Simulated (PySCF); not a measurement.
# C3H12Si3: NMR shifts, electronic excitations and K edges in gas and solvents, part 2 of 2

PySCF 2.14.0. Atoms count from 0. Earlier steps stand in the parts before.

## 7. Ultraviolet spectrum: CAM-B3LYP/def2-SVPD in dimethylsulfoxide

Job settings and geometry (Å):

```
{"job": {"kind": "uv", "xc": "CAM-B3LYP", "basis": "def2-SVPD", "solvent": "dimethylsulfoxide", "nstates": 6, "ntriplets": 0}, "charge": 0, "multiplicity": 1}
C      3.295319    -0.565843    -0.439118
C      2.184514    -0.531162     0.306649
Si     0.814043     0.711796     0.038583
C     -0.801882    -0.113669    -0.491734
Si    -2.176973     1.153141    -0.734407
Si    -1.329439    -1.485681     0.687057
H      4.087578    -1.304301    -0.271855
H      3.466463     0.148544    -1.252776
H      2.079148    -1.275711     1.107114
H      1.259964     1.672717    -1.018573
H      0.549730     1.471699     1.302104
H     -0.613540    -0.583143    -1.475824
H     -3.369097     0.515540    -1.373605
H     -1.716042     2.281300    -1.602110
H     -2.591399     1.713684     0.588570
H     -2.678975    -2.017585     0.321083
H     -0.352195    -2.617024     0.658480
H     -1.394204    -0.954110     2.083648
```

With the program's defaults for keys left out, this is: TDDFT CAM-B3LYP/def2-SVPD, vertical, IEF-PCM dimethylsulfoxide (non-equilibrium linear response), core orbitals frozen in the response.

Output:

```text
coarse grid: 15576 points
cycle   1  E = -989.4066208564  dE =  6.768e-02  |g| = 3.494e-01  |ddm| = 5.028e+00
cycle   2  E = -989.4215441414  dE = -1.492e-02  |g| = 2.721e-01  |ddm| = 9.525e-01
cycle   3  E = -989.4409008901  dE = -1.936e-02  |g| = 5.183e-02  |ddm| = 3.966e-01
cycle   4  E = -989.4416072255  dE = -7.063e-04  |g| = 1.971e-02  |ddm| = 1.246e-01
cycle   5  E = -989.4417175872  dE = -1.104e-04  |g| = 3.369e-03  |ddm| = 3.837e-02
cycle   6  E = -989.4417207324  dE = -3.145e-06  |g| = 8.432e-04  |ddm| = 7.567e-03
final grid: 133872 points
cycle   7  E = -989.5779817421  dE = -1.590e-05  |g| = 2.286e-03  |ddm| = 5.422e-02
cycle   8  E = -989.5779820003  dE = -2.582e-07  |g| = 2.221e-03  |ddm| = 8.739e-03
cycle   9  E = -989.5779832799  dE = -1.280e-06  |g| = 2.060e-04  |ddm| = 2.765e-03
cycle  10  E = -989.5779832906  dE = -1.069e-08  |g| = 1.133e-04  |ddm| = 4.978e-04
cycle  11  E = -989.5779832944  dE = -3.825e-09  |g| = 1.578e-05  |ddm| = 2.764e-04
cycle  12  E = -989.5779832945  dE = -8.822e-11  |g| = 8.310e-06  |ddm| = 4.515e-05
converged SCF energy = -989.5779832945

Static polarisability (au): isotropic 164.918, principal 143.138 163.559 188.058

Singlet excitations
state   eV       nm        f      main configurations
  1   6.5886    188.2   0.02491   H-1->L 0.60, H-3->L 0.15
  2   6.9162    179.3   0.68958   H->L 0.86
  3   7.5491    164.2   0.03748   H->L+1 0.37, H->L+2 0.23, H->L+3 0.19
  4   7.7068    160.9   0.01825   H-2->L 0.64, H->L+2 0.14
  5   7.8161    158.6   0.02855   H->L+2 0.20, H-2->L 0.14, H->L+1 0.12
  6   7.9452    156.0   0.00387   H->L+6 0.37, H->L+5 0.14, H->L+3 0.13
```

Run time: 73 s. Hardware: 1 thread of Intel Xeon Platinum 8488C, shared host; peak memory 1.2 GiB.

This run: HOMO -9.14 eV, LUMO 0.63 eV; lowest singlet 6.59 eV.

## 8. K-edge absorption: BHandHLYP/def2-SVPD+aug-pcX-1+pcseg-1

The job, as its differences from that of step 7:

```diff
@@ -1,2 +1,2 @@
-{"job": {"kind": "uv", "xc": "CAM-B3LYP", "basis": "def2-SVPD", "solvent": "dimethylsulfoxide", "nstates": 6, "ntriplets": 0}, "charge": 0, "multiplicity": 1}
+{"job": {"kind": "xas", "xc": "BHandHLYP", "basis": {"default": "aug-pcX-1", "H": "pcseg-1", "Si": "def2-SVPD"}}, "charge": 0, "multiplicity": 1}
 C      3.295319    -0.565843    -0.439118
```

With the program's defaults for keys left out, this is: core-valence-separated TDA BHandHLYP/aug-pcX-1 H:pcseg-1 Si:def2-SVPD, K edges, non-relativistic, gas phase.

Output:

```text
coarse grid: 15576 points
cycle   1  E = -989.4967973370  dE =  6.354e-02  |g| = 3.449e-01  |ddm| = 4.233e+00
cycle   2  E = -989.5174433341  dE = -2.065e-02  |g| = 2.382e-01  |ddm| = 6.611e-01
cycle   3  E = -989.5314415462  dE = -1.400e-02  |g| = 6.195e-02  |ddm| = 3.069e-01
cycle   4  E = -989.5324087546  dE = -9.672e-04  |g| = 2.198e-02  |ddm| = 9.399e-02
cycle   5  E = -989.5325413515  dE = -1.326e-04  |g| = 4.071e-03  |ddm| = 2.947e-02
cycle   6  E = -989.5325456025  dE = -4.251e-06  |g| = 1.164e-03  |ddm| = 5.859e-03
final grid: 133872 points
cycle   7  E = -989.6251630274  dE = -3.729e-05  |g| = 2.570e-03  |ddm| = 3.694e-02
cycle   8  E = -989.6251630997  dE = -7.225e-08  |g| = 2.410e-03  |ddm| = 6.689e-03
cycle   9  E = -989.6251645818  dE = -1.482e-06  |g| = 2.507e-04  |ddm| = 2.528e-03
cycle  10  E = -989.6251645947  dE = -1.290e-08  |g| = 1.316e-04  |ddm| = 4.382e-04
cycle  11  E = -989.6251645993  dE = -4.604e-09  |g| = 2.135e-05  |ddm| = 1.655e-04
cycle  12  E = -989.6251645995  dE = -1.201e-10  |g| = 9.713e-06  |ddm| = 3.297e-05
converged SCF energy = -989.6251645995

C K edge
   eV          f      from atoms
  282.127   0.05367   C1
  282.271   0.06489   C0
  284.937   0.00168   C3
  285.337   0.02372   C3
  285.666   0.01291   C1
  285.712   0.00072   C3
  285.815   0.02827   C3
  285.850   0.00346   C3
  286.003   0.00845   C0
  286.029   0.03451   C3
  286.361   0.01317   C1
  286.503   0.00591   C1
  286.545   0.02278   C0 C1
  286.567   0.01525   C1 C0
  286.637   0.00756   C3
  286.759   0.00361   C3
```

It took 34 s on 1 thread of Intel Xeon Platinum 8488C, shared host; peak memory 1.1 GiB.

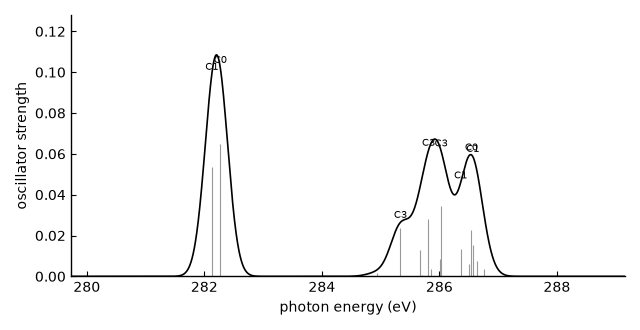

The C K edge. Lines are broadened to a width of 0.40 eV (Gaussian).

## 9. Side by side: NMR shifts

Shifts (ppm) of some atoms, chosen among heavy atoms and hydrogens apart, means over like atoms, with basis size and wall time:

| run | C0 | C1 | C3 | H6 | H11 | Si2 | Si4 | functions | time |
| --- | --- | --- | --- | --- | --- | --- | --- | --- | --- |
| PBE0/pcSseg-1 in dichloromethane | 148.3 | 142.3 | -18.4 | 6.52 | -0.48 | -31.9 | -64.4 | 183 | 63 s |
| PBE0/pcSseg-1 in dimethylsulfoxide | 148.8 | 142.4 | -18.3 | 6.54 | -0.41 | -31.9 | -64.3 | 183 | 54 s |

The continuum's effect on the ground state:

| solvent | ε | polarisation energy (Eh) | μ (D) |
| --- | --- | --- | --- |
| dichloromethane | 8.93 | -0.0023 | 1.55 |
| dimethylsulfoxide | 46.83 | -0.0028 | 1.62 |

## 10. Run by run: electronic excitations

Excitations and ground-state properties, with basis size and wall time:

| run | lowest singlet (eV) | brightest (eV) | f | gap (eV) | α (Å³) | μ (D) | functions | time |
| --- | --- | --- | --- | --- | --- | --- | --- | --- |
| CAM-B3LYP/def2-SVPD | 6.64 | 7.08 | 0.539 | 9.76 | 17.66 | 1.19 | 228 | 85 s |
| CAM-B3LYP/def2-SVPD in dichloromethane | 6.60 | 6.93 | 0.678 | 9.77 | 23.21 | 1.54 | 228 | 74 s |
| CAM-B3LYP/def2-SVPD in dimethylsulfoxide | 6.59 | 6.92 | 0.690 | 9.77 | 24.44 | 1.61 | 228 | 73 s |

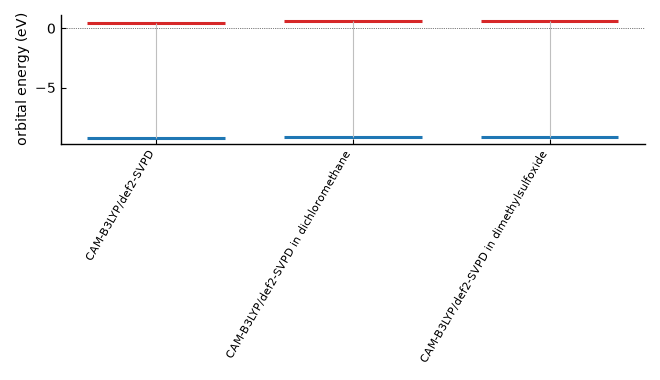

HOMO (blue) and LUMO (red) run by run.

The continuum's effect on the ground state:

| solvent | ε | polarisation energy (Eh) | μ (D) |
| --- | --- | --- | --- |
| dichloromethane | 8.93 | -0.0024 | 1.54 |
| dimethylsulfoxide | 46.83 | -0.0029 | 1.61 |

## 11. Summary of results

The summary covers parts 1 to 2.

| quantity | value |
| --- | --- |
| point group | C1 |
| rotational constants (main isotopes) | 2.60, 1.03, 0.80 GHz |
| 13C shifts against TMS (PBE0/pcSseg-1, dichloromethane) | 148.3, 142.3, -18.4 ppm |
| 1H shifts against TMS (PBE0/pcSseg-1, dichloromethane, means over atoms taken as alike) | 6.60, 6.52, 6.45, 4.31, 3.99, -0.48 ppm |
| 29Si shifts against TMS (PBE0/pcSseg-1, dichloromethane, means over atoms taken as alike) | -31.9, -64.4 ppm |
| lowest singlet (CAM-B3LYP/def2-SVPD) | 6.64 eV (187 nm), f = 0.013 |
| brightest single state of those computed | state 2, 7.08 eV, f = 0.539 |
| C K edge | first line 282.13 eV, strongest 282.27 eV (f = 0.065) |
| range of the shift of C0 | 148.3 to 148.8 ppm |
| range of the lowest singlet | 6.59 to 6.64 eV |

**Reading.** The optimisation took 9 steps and gained 0.113 eV; among the close pairs (by a distance rule), Si4–H14 changed most, from 1.464 to 1.495 Å. The most deshielded carbon is C0 (terminal =CH2 carbon), at 148.3 ppm: an sp2 carbon of a C=C bond. H8 (hydrogen on an alkene CH) lies farthest downfield among hydrogen, at 6.60 ppm; olefinic region. The first singlet state (HOMO−1→LUMO 0.60, HOMO−3→LUMO 0.15) lies at 6.64 eV and is weak; of the 6 states computed, the strongest absorption comes from state 2 at 7.08 eV. At the C edge the strongest single line lifts a 1s electron of C0 into LUMO (weight 0.76), 0.1 eV above the first line. Absolute edge energies from this method are off by several eV; spacings are better. Across the 2 runs the shift of C0 moves most, between 148.3 (PBE0/pcSseg-1 in dichloromethane) and 148.8 ppm (PBE0/pcSseg-1 in dimethylsulfoxide). Part of that comes from the computed reference. The continuum holds electrostatics alone: no hydrogen bonds to the solvent, and the gas-phase geometry is kept. The lowest singlet runs from 6.59 eV (CAM-B3LYP/def2-SVPD in dimethylsulfoxide) to 6.64 eV (CAM-B3LYP/def2-SVPD), while the orbital gap spans 9.76 to 9.77 eV. The lowest state need not be the same one in every run.
